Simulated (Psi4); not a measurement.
# BrHZn (SMILES [ZnH][Br]): PBE/def2-TZVP

Aim: the energy change on altering one bond length of BrHZn at PBE/def2-TZVP, from 2 runs. 

The results are computed with Psi4 1.11.

### 1 The structure to begin with

The species is BrHZn (3 atoms), typed as a singlet with charge 0. SMILES: `[ZnH][Br]`. The shape is that of a PBE0-D4/def2-TZVP optimisation.

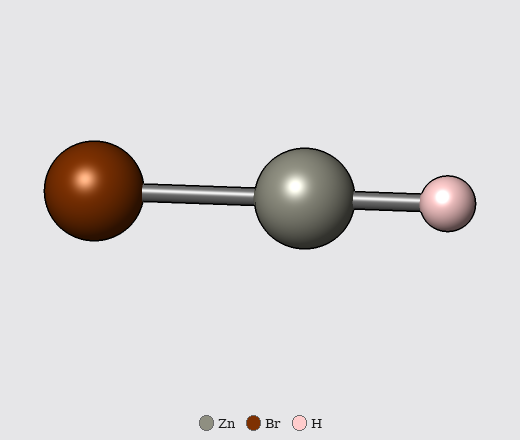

Viewed from a chosen angle; zinc grey, bromine brown, hydrogen pink.

### 2 The energy at PBE/def2-TZVP

File brhzn.json:

```json
{
  "schema_name": "qcschema_input",
  "schema_version": 1,
  "molecule": {
    "schema_name": "qcschema_molecule",
    "schema_version": 2,
    "symbols": ["Zn", "Br", "H"],
    "geometry": [-0.36622892, -0.21032652, -0.22336563, 3.0035307, 1.3793111, 1.79240523, -2.65789979, -1.29124986, -1.59398399],
    "molecular_charge": 0,
    "molecular_multiplicity": 1,
    "fix_symmetry": "c1",
    "fix_com": true,
    "fix_orientation": true
  },
  "driver": "energy",
  "model": {
    "method": "pbe",
    "basis": "def2-TZVP"
  },
  "keywords": {
    "puream": true,
    "e_convergence": 1e-09,
    "d_convergence": 1e-08,
    "scf_type": "pk",
    "dft_radial_points": 99,
    "dft_spherical_points": 590
  }
}
```

On the command line:

```sh
$ psi4 --qcschema brhzn.json -n 1 --memory 1600MB
```

stdout, cut to the lines that bear on the results:

```text
[...]
  Running in c1 symmetry.
[...]
  Nuclear repulsion =  263.194241021003791
[...]
  Multiplicity = 1
[...]
  Nalpha       = 33
  Nbeta        = 33
[...]
    Number of basis functions: 102
[...]
   @RKS iter   1: -4350.26672842615608   -7.49103e-01   4.52713e-02 DIIS/ADIIS
[...]
   @RKS iter  13: -4353.54148560076283   -2.72848e-12   3.02976e-09 DIIS
[...]
    Orbital Energies [Eh]
    ---------------------
    Doubly Occupied:
       1A   -480.999015     2A   -345.746557     3A    -61.804147
       4A    -55.717000     5A    -55.715150     6A    -55.715150
       7A    -41.702548     8A    -36.769967     9A    -36.769967
      10A    -36.768319    11A     -8.399250    12A     -6.272633
      13A     -6.266995    14A     -6.266995    15A     -4.664559
      16A     -3.097973    17A     -3.097973    18A     -3.094765
      19A     -2.475427    20A     -2.473782    21A     -2.473782
      22A     -2.469572    23A     -2.469571    24A     -0.693404
      25A     -0.473688    26A     -0.456884    27A     -0.456884
      28A     -0.455932    29A     -0.455932    30A     -0.336414
      31A     -0.292113    32A     -0.261853    33A     -0.261853
[...]
  @RKS Final Energy: -4353.54148560076283
   => Energetics <=
    Nuclear Repulsion Energy =            263.1942410210037906
    One-Electron Energy =               -6589.4241183454505517
    Two-Electron Energy =                2134.8051465540866047
    DFT Exchange-Correlation Energy =    -162.1167548304024422
    Empirical Dispersion Energy =           0.0000000000000000
    VV10 Nonlocal Energy =                  0.0000000000000000
    Total Energy =                      -4353.5414856007628259
[...]
 Multipole Moments:
 ------------------------------------------------------------------------------------
     Multipole            Electronic (a.u.)      Nuclear  (a.u.)        Total (a.u.)
 ------------------------------------------------------------------------------------
 L = 1.  Multiply by 2.5417464519 to convert [e a0] to [Debye]
 Dipole X            :        -91.9318904           91.4788071           -0.4530833
 Dipole Y            :        -40.8886078           40.6748430           -0.2137648
 Dipole Z            :        -54.7103127           54.4392302           -0.2710825
 Magnitude           :                                                    0.5696188
[...]
```

The result, in JSON:

```text
{
 "driver": "energy",
 "model": {
  "method": "pbe",
  "basis": "def2-TZVP"
 },
 "success": true,
 "return_result": -4353.541485600763,
 "properties": {
  "calcinfo_nbasis": 102,
  "calcinfo_nmo": 102,
  "calcinfo_nalpha": 33,
  "calcinfo_nbeta": 33,
  "calcinfo_natom": 3,
  "nuclear_repulsion_energy": 263.1942410210038,
  "return_energy": -4353.541485600763,
  "scf_one_electron_energy": -6589.424118345451,
  "scf_two_electron_energy": 2134.8051465540866,
  "scf_xc_energy": -162.11675483040244,
  "scf_dipole_moment": [-0.45308329721653706, -0.21376479105101964, -0.27108249254772687],
  "scf_total_energy": -4353.541485600763,
  "scf_iterations": 13
 }
}
```

Run time: 7.2 s. Hardware: 1 thread of Intel Xeon 6975P-C (Granite Rapids), shared host; peak memory 0.64 GiB.

### 3 The distorted shape: energy and gradient at PBE/def2-TZVP

File job.in:

```
memory 1600 mb

molecule molecule1 {
  0 1
  Zn     0.412515     0.174683     0.244429
  Br     2.195715     1.015883     1.311129
  H     -1.406500    -0.683300    -0.843500
  symmetry c1
  no_reorient
  no_com
}

set puream true
set e_convergence 1e-09
set d_convergence 1e-08
set scf_type pk
set dft_radial_points 99
set dft_spherical_points 590

e_tot, wfn = gradient('pbe/def2-TZVP', return_wfn=True)
oeprop(wfn, 'QUADRUPOLE', 'MULLIKEN_CHARGES', 'LOWDIN_CHARGES', title='PBE')
```

On the command line:

```sh
$ psi4 -i job.in -o job.out -n 1
```

job.out, cut to the lines that bear on the results:

```text
[...]
  Running in c1 symmetry.
[...]
  Nuclear repulsion =  258.895332281870196
[...]
  Multiplicity = 1
[...]
  Nalpha       = 33
  Nbeta        = 33
[...]
    Number of basis functions: 102
[...]
   @RKS iter   1: -4349.95619815944065   -6.10627e-01   4.56728e-02 ADIIS/DIIS
[...]
   @RKS iter  13: -4353.48348454567895   -1.72804e-11   4.44257e-09 DIIS
[...]
  @RKS Final Energy: -4353.48348454567895
   => Energetics <=
    Nuclear Repulsion Energy =            258.8953322818701963
    One-Electron Energy =               -6580.2418155498435226
    Two-Electron Energy =                2129.9012711967634459
    DFT Exchange-Correlation Energy =    -162.0382724744698919
    Empirical Dispersion Energy =           0.0000000000000000
    VV10 Nonlocal Energy =                  0.0000000000000000
    Total Energy =                      -4353.4834845456789481
[...]
  -Total Gradient:
     Atom            X                  Y                   Z
    ------   -----------------  -----------------  -----------------
       1        0.042882301275     0.020225940910     0.025646389087
       2       -0.003930924666    -0.001853961089    -0.002350763186
       3       -0.038958398754    -0.018375292604    -0.023299826801
[...]
 Multipole Moments:
 ------------------------------------------------------------------------------------
     Multipole            Electronic (a.u.)      Nuclear  (a.u.)        Total (a.u.)
 ------------------------------------------------------------------------------------
 L = 1.  Multiply by 2.5417464519 to convert [e a0] to [Debye]
 Dipole X            :       -166.0502172          165.9538114           -0.0964059
 Dipole Y            :        -75.8482845           75.8027636           -0.0455209
 Dipole Z            :        -99.0394912           98.9817474           -0.0577438
 Magnitude           :                                                    0.1212460
 L = 2.  Multiply by 1.3450342976 to convert [e a0^2] to [Debye ang]
 Quadrupole XX       :       -656.0508719          627.8790941          -28.1717778
 Quadrupole XY       :       -291.4506032          289.9471670           -1.5034362
[...]
```

Wall time 13 s (1 thread of Intel Xeon 6975P-C (Granite Rapids), shared host); peak memory 0.77 GiB.

### 4 What came out

At PBE/def2-TZVP:

| quantity | value |
| --- | --- |
| first shape: total energy | -4353.54149 Eh |
| first shape: dipole moment | 1.45 D |
| first shape: HOMO energy | -7.13 eV |
| first shape: LUMO energy | -1.44 eV |
| first shape: HOMO–LUMO gap | 5.69 eV |
| distorted shape: total energy | -4353.48348 Eh |
| distorted shape: dipole moment | 0.31 D |
| distorted shape: HOMO energy | -6.88 eV |
| distorted shape: LUMO energy | -3.35 eV |
| distorted shape: HOMO–LUMO gap | 3.53 eV |
| distorted shape: largest force on an atom | 2.772 eV/Å |
| energy change with the Zn1–H3 bond stretched from 1.524 to 2.287 Å | 1.578 eV |

One bond (distorted shape) is far stretched, which a spin-restricted single reference describes badly; a broken-symmetry solution may lie lower. With the Zn1–H3 bond stretched from 1.524 to 2.287 Å the energy rises by 1.58 eV (152 kJ/mol). The first shape isn't relaxed at this level, so the change isn't measured from a minimum. A restricted reference can't describe the breaking bond well at this length. Mulliken charges (distorted shape) run from -0.25 on Br2 to +0.34 on Zn1; they depend strongly on the basis.
